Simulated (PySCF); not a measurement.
**Geometry relaxation, with input and output: C4H7F2N (charge +1)**

The run: geometry relaxation of C4H7F2N, charge +1, multiplicity 2, SMILES CN(C)[CH]C(F)=[F+]. Method and program: PBE0-D3(BJ)/def2-SVP geometry optimisation, gas phase (PySCF 2.14.0).

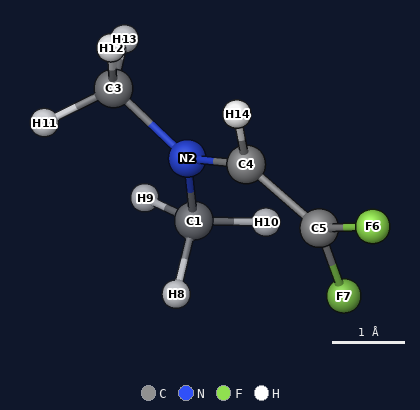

**Figure 1.** The structure as given in the input (ball-and-stick view, seen at a tilt; atoms are numbered from 1 in the order of the input). Bond lengths as drawn: C–C 1.37 Å, C–F 1.30 to 1.31 Å, C–H 1.08 to 1.10 Å and C–N 1.33 to 1.43 Å.

Input file:
```
{"job": {"xc": "PBE0", "basis": "def2-SVP", "d3": "d3bj", "grid": 1, "kind": "geom"}, "charge": 1, "multiplicity": 2}
C     -1.056613    -0.816060    -0.473102
N     -0.410424     0.394561    -0.067881
C     -1.220994     1.563594     0.030612
C      0.890593     0.451974     0.218069
C      1.791582    -0.580240     0.187046
F      3.043725    -0.398370     0.477878
F      1.531256    -1.823370    -0.116471
H     -1.072417    -1.546454     0.343008
H     -2.082503    -0.610102    -0.770157
H     -0.535125    -1.289517    -1.308730
H     -2.075600     1.373940     0.687492
H     -0.661142     2.414934     0.410706
H     -1.631781     1.822639    -0.951439
H      1.305437     1.410609     0.508097
```

The first line tells a small driver script what to run in PySCF; the rest is the geometry in Å.

Machine: 1 CPU thread, shared host.

Command:
```bash
OMP_NUM_THREADS=1 python <driver script> task.json out
```

Log:
```
step   0  E = -410.02828875  max force = 0.029485
step   1  E = -410.02981827  max force = 0.006528
step   2  E = -410.03035736  max force = 0.003545
step   3  E = -410.02968558  max force = 0.009072
step   4  E = -410.03062046  max force = 0.005070
step   5  E = -410.03061351  max force = 0.004350
step   6  E = -410.03084246  max force = 0.000335
step   7  E = -410.03085902  max force = 0.000359
step   8  E = -410.03086874  max force = 0.000640
step   9  E = -410.03088175  max force = 0.000410
optimisation converged
```

Trajectory as extended XYZ (Å, eV, eV/Å), 10 frames, from step=0 to step=9:
```
14
Properties=species:S:1:pos:R:3:forces:R:3 step=0 energy=-11157.43804
C    -1.0566   -0.8161   -0.4731   -0.2870  -0.7571  -0.2048
N    -0.4104    0.3946   -0.0679    0.7452  -0.1828   0.1040
C    -1.2210    1.5636    0.0306   -0.4495   0.6313   0.0206
C     0.8906    0.4520    0.2181   -0.3037   0.2840  -0.0167
C     1.7916   -0.5802    0.1870    1.3008  -1.5162  -0.0361
F     3.0437   -0.3984    0.4779   -1.0632   0.0436  -0.2145
F     1.5313   -1.8234   -0.1165    0.0502   1.0599   0.2239
H    -1.0724   -1.5465    0.3430   -0.0215  -0.0746   0.2598
H    -2.0825   -0.6101   -0.7702   -0.2342   0.1232  -0.0636
H    -0.5351   -1.2895   -1.3087    0.1224   0.0146  -0.2283
H    -2.0756    1.3739    0.6875   -0.1449  -0.1042   0.2184
H    -0.6611    2.4149    0.4107    0.2223   0.1810   0.1225
H    -1.6318    1.8226   -0.9514   -0.0282   0.0021  -0.2768
H     1.3054    1.4106    0.5081    0.0913   0.2950   0.0919
14
Properties=species:S:1:pos:R:3:forces:R:3 step=1 energy=-11157.47967
C    -1.0792   -0.8521   -0.4410    0.0482  -0.0255   0.0233
N    -0.4002    0.3818   -0.0680    0.0103   0.0338   0.0538
C    -1.2222    1.5746    0.0460   -0.0161  -0.0021  -0.0158
C     0.9119    0.4675    0.1373    0.0218  -0.0626  -0.0897
C     1.8117   -0.5882    0.1695   -0.2426   0.3357   0.1558
F     3.0642   -0.3622    0.2529    0.1690  -0.1055   0.0627
F     1.4855   -1.8261    0.1922    0.0364  -0.1914  -0.1670
H    -1.0784   -1.5632    0.3973   -0.0173  -0.0147   0.0491
H    -2.1131   -0.6165   -0.7113   -0.0188   0.0050  -0.0081
H    -0.5742   -1.3122   -1.3004   -0.0003  -0.0327  -0.0357
H    -2.0466    1.3732    0.7463   -0.0016   0.0165   0.0265
H    -0.6295    2.4205    0.4085    0.0218   0.0205   0.0066
H    -1.6530    1.8158   -0.9376   -0.0183   0.0103  -0.0366
H     1.3437    1.4590    0.2919    0.0072   0.0127  -0.0248
14
Properties=species:S:1:pos:R:3:forces:R:3 step=2 energy=-11157.49433
C    -1.0638   -0.8573   -0.4130   -0.0949   0.0229  -0.0418
N    -0.3986    0.3920   -0.0631   -0.0076   0.0777  -0.0088
C    -1.2211    1.5879    0.0254   -0.0418  -0.0310  -0.0021
C     0.9104    0.4815    0.1588    0.1823  -0.1249   0.0184
C     1.7930   -0.5876    0.1618    0.0683   0.0321  -0.0429
F     3.0504   -0.4320    0.3283   -0.0721   0.1558   0.0515
F     1.4471   -1.8118   -0.0045    0.0326  -0.1721  -0.0089
H    -1.0716   -1.5429    0.4481   -0.0047   0.0148   0.0073
H    -2.0963   -0.6356   -0.7022   -0.0081   0.0155   0.0017
H    -0.5474   -1.3419   -1.2536   -0.0519   0.0194   0.0218
H    -2.0457    1.4040    0.7312    0.0005   0.0085   0.0067
H    -0.6264    2.4406    0.3710    0.0098  -0.0008  -0.0099
H    -1.6517    1.8102   -0.9641    0.0048  -0.0071   0.0026
H     1.3424    1.4650    0.3595   -0.0172  -0.0109   0.0045
14
Properties=species:S:1:pos:R:3:forces:R:3 step=3 energy=-11157.47605
C    -1.1389   -0.8508   -0.3980    0.0855  -0.0456   0.0010
N    -0.4079    0.3687   -0.0678    0.0657  -0.3027  -0.1383
C    -1.1959    1.5898    0.0052    0.0692   0.0688   0.0492
C     0.9032    0.4160    0.1657    0.0347   0.4665   0.2061
C     1.8519   -0.5931    0.1624   -0.0764  -0.4173  -0.3511
F     3.0753   -0.3509    0.4507   -0.1547   0.1275   0.0245
F     1.6439   -1.8170   -0.1793   -0.1759   0.1440   0.1359
H    -1.1860   -1.5151    0.4803    0.0312   0.0176  -0.0139
H    -2.1587   -0.5753   -0.6889    0.0207  -0.0285  -0.0020
H    -0.6577   -1.3835   -1.2308    0.0296   0.0216   0.0385
H    -2.0200    1.4466    0.7217    0.0167  -0.0134  -0.0124
H    -0.5711    2.4298    0.3312   -0.0226  -0.0039  -0.0259
H    -1.6267    1.8079   -0.9866    0.0338  -0.0267   0.0424
H     1.3091    1.3989    0.4180    0.0425  -0.0079   0.0462
14
Properties=species:S:1:pos:R:3:forces:R:3 step=4 energy=-11157.50149
C    -1.0993   -0.8518   -0.4041    0.0219  -0.0006   0.0073
N    -0.3975    0.3819   -0.0683   -0.0416   0.0734  -0.0608
C    -1.2024    1.5903    0.0151    0.0022   0.0050   0.0172
C     0.9122    0.4517    0.1603   -0.2607  -0.1442  -0.0022
C     1.8065   -0.6047    0.1458    0.0444   0.1245   0.0010
F     3.0357   -0.3725    0.4078    0.1472  -0.2381  -0.0337
F     1.5307   -1.8340   -0.1121    0.0760   0.2064   0.0667
H    -1.1242   -1.5229    0.4688    0.0058  -0.0002  -0.0024
H    -2.1263   -0.6028   -0.6917    0.0055  -0.0025   0.0025
H    -0.6038   -1.3638   -1.2400   -0.0012   0.0042   0.0058
H    -2.0229    1.4284    0.7312    0.0026   0.0027  -0.0013
H    -0.5912    2.4385    0.3435   -0.0026  -0.0009  -0.0115
H    -1.6374    1.8058   -0.9740   -0.0002  -0.0005   0.0109
H     1.3405    1.4278    0.4013    0.0006  -0.0294   0.0007
14
Properties=species:S:1:pos:R:3:forces:R:3 step=5 energy=-11157.50130
C    -1.0854   -0.8531   -0.4143   -0.0416   0.0205   0.0086
N    -0.4016    0.3870   -0.0695    0.0495   0.0161   0.0048
C    -1.2113    1.5908    0.0261   -0.0319  -0.0275  -0.0054
C     0.9079    0.4635    0.1557    0.2193   0.0241   0.0276
C     1.8082   -0.5904    0.1466   -0.0304  -0.0437   0.0905
F     3.0585   -0.4204    0.3499   -0.0734   0.1990  -0.0104
F     1.4849   -1.8186   -0.0258   -0.0494  -0.2237  -0.0912
H    -1.0960   -1.5336    0.4506   -0.0089  -0.0072   0.0089
H    -2.1163   -0.6189   -0.6985   -0.0116   0.0125   0.0013
H    -0.5809   -1.3469   -1.2549   -0.0065  -0.0111  -0.0170
H    -2.0302    1.4179    0.7408   -0.0029   0.0055   0.0125
H    -0.6048    2.4396    0.3594    0.0136   0.0032   0.0020
H    -1.6486    1.8116   -0.9599   -0.0172   0.0074  -0.0171
H     1.3364    1.4434    0.3775   -0.0084   0.0248  -0.0150
14
Properties=species:S:1:pos:R:3:forces:R:3 step=6 energy=-11157.50753
C    -1.0969   -0.8499   -0.4087    0.0049  -0.0055   0.0055
N    -0.3993    0.3840   -0.0674   -0.0057   0.0043  -0.0172
C    -1.2060    1.5908    0.0228    0.0073   0.0044   0.0069
C     0.9104    0.4528    0.1613    0.0103  -0.0019   0.0126
C     1.8116   -0.5992    0.1457   -0.0084  -0.0025   0.0019
F     3.0547   -0.3967    0.3641   -0.0127   0.0001  -0.0020
F     1.5136   -1.8292   -0.0713    0.0035  -0.0027  -0.0157
H    -1.1177   -1.5266    0.4597    0.0000  -0.0009   0.0016
H    -2.1249   -0.6035   -0.6943   -0.0007   0.0006   0.0022
H    -0.5992   -1.3545   -1.2475   -0.0028  -0.0006  -0.0001
H    -2.0250    1.4247    0.7395    0.0038   0.0017   0.0067
H    -0.5957    2.4389    0.3521    0.0027   0.0035  -0.0027
H    -1.6436    1.8092   -0.9643   -0.0022  -0.0019   0.0029
H     1.3387    1.4310    0.3921    0.0001   0.0015  -0.0025
14
Properties=species:S:1:pos:R:3:forces:R:3 step=7 energy=-11157.50799
C    -1.1008   -0.8494   -0.4045   -0.0086   0.0092   0.0021
N    -0.4004    0.3842   -0.0670    0.0169   0.0008  -0.0152
C    -1.2012    1.5948    0.0251   -0.0105  -0.0098   0.0023
C     0.9094    0.4487    0.1617   -0.0069  -0.0006   0.0150
C     1.8096   -0.6036    0.1365    0.0024  -0.0068  -0.0088
F     3.0507   -0.4022    0.3669    0.0071  -0.0099  -0.0058
F     1.5159   -1.8301   -0.1057   -0.0014   0.0184   0.0008
H    -1.1216   -1.5235    0.4660    0.0017   0.0012   0.0003
H    -2.1288   -0.6017   -0.6891   -0.0021   0.0003   0.0023
H    -0.6057   -1.3575   -1.2427   -0.0031   0.0033   0.0005
H    -2.0168    1.4342    0.7468    0.0016   0.0016   0.0051
H    -0.5853    2.4413    0.3486    0.0025  -0.0026  -0.0034
H    -1.6431    1.8126   -0.9602   -0.0033  -0.0011   0.0054
H     1.3388    1.4244    0.4012    0.0037  -0.0041  -0.0007
14
Properties=species:S:1:pos:R:3:forces:R:3 step=8 energy=-11157.50825
C    -1.1068   -0.8431   -0.3987    0.0106  -0.0095  -0.0039
N    -0.3968    0.3860   -0.0652   -0.0247   0.0078  -0.0128
C    -1.1964    1.5968    0.0322    0.0182   0.0106   0.0101
C     0.9139    0.4448    0.1613   -0.0329  -0.0124   0.0056
C     1.8090   -0.6111    0.1200    0.0226  -0.0054  -0.0133
F     3.0506   -0.4201    0.3562    0.0113  -0.0033  -0.0076
F     1.5108   -1.8311   -0.1478   -0.0115   0.0153   0.0090
H    -1.1267   -1.5164    0.4725    0.0030  -0.0017  -0.0023
H    -2.1349   -0.5892   -0.6776    0.0027   0.0003   0.0040
H    -0.6198   -1.3548   -1.2394   -0.0035  -0.0007  -0.0003
H    -2.0049    1.4387    0.7627    0.0046  -0.0006   0.0053
H    -0.5768    2.4439    0.3465    0.0011   0.0019  -0.0007
H    -1.6482    1.8117   -0.9492   -0.0005  -0.0012   0.0070
H     1.3478    1.4160    0.4104   -0.0011  -0.0013   0.0000
14
Properties=species:S:1:pos:R:3:forces:R:3 step=9 energy=-11157.50860
C    -1.1177   -0.8352   -0.3914    0.0024  -0.0034  -0.0079
N    -0.3956    0.3882   -0.0627   -0.0134  -0.0013   0.0092
C    -1.1847    1.6039    0.0537    0.0106   0.0069   0.0019
C     0.9171    0.4354    0.1548   -0.0207  -0.0027  -0.0070
C     1.8054   -0.6246    0.0859    0.0211   0.0070  -0.0150
F     3.0500   -0.4470    0.3172    0.0027  -0.0047  -0.0086
F     1.4964   -1.8354   -0.2084   -0.0032  -0.0028   0.0133
H    -1.1297   -1.5113    0.4779    0.0026  -0.0020  -0.0039
H    -2.1478   -0.5741   -0.6555    0.0002   0.0014   0.0048
H    -0.6458   -1.3474   -1.2402   -0.0017   0.0014  -0.0031
H    -1.9767    1.4519    0.8033    0.0033  -0.0013   0.0062
H    -0.5517    2.4472    0.3512   -0.0004   0.0007   0.0036
H    -1.6580    1.8206   -0.9170   -0.0022   0.0006   0.0068
H     1.3592    1.3999    0.4150   -0.0013   0.0001  -0.0005
```

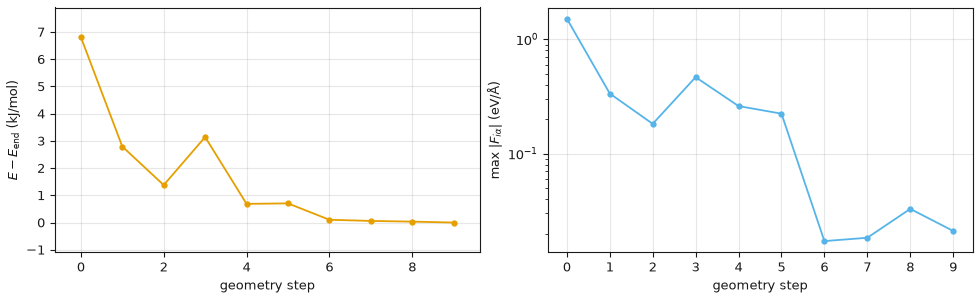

**Figure 2.** Progress of the relaxation, step by step (steps are counted from 0).

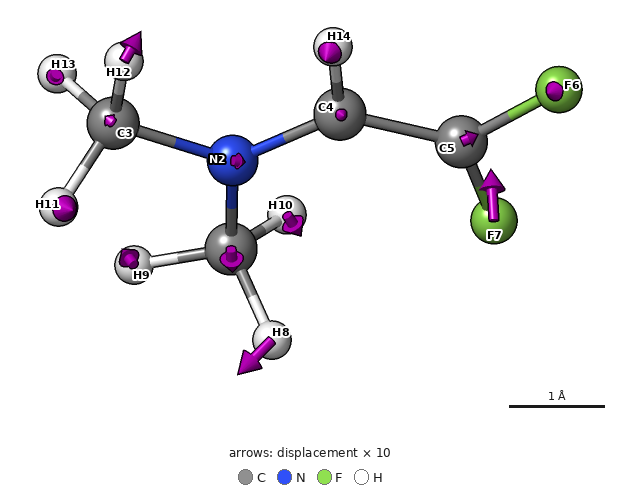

**Figure 3.** The starting structure with the displacements as pink arrows, magnified 10 times (ball-and-stick view, seen at a tilt). The two geometries are laid on each other by the best rigid fit. F7 moves most after the best rigid fit: 0.059 Å. By element the largest moves are F 0.059 Å, H 0.054 Å, C 0.034 Å, N 0.016 Å. Among the contacts that change: N2–C3 1.426 → 1.454 Å, C1–N2 1.431 → 1.458 Å, C5–F7 1.306 → 1.284 Å, C5–F6 1.298 → 1.278 Å. Among the angles that change: H8–C1–H10 106.7° → 109.2°. The energy falls by 6.81 kJ/mol in 9 geometry steps. The largest force component goes from 1.5 to 0.021 eV/Å. (Atoms are counted from 1 in the order of the input.)

Results in brief:

| quantity | value |
| --- | --- |
| outcome | converged |
| total energy | −410.030882 hartree |
| ⟨S²⟩ | 0.765 |
| point group | C1 |
| wall time | 1.8 min |
| peak memory | 0.82 GiB |

Hardware used: one thread of Arm Neoverse V1. The machine was shared with other jobs.
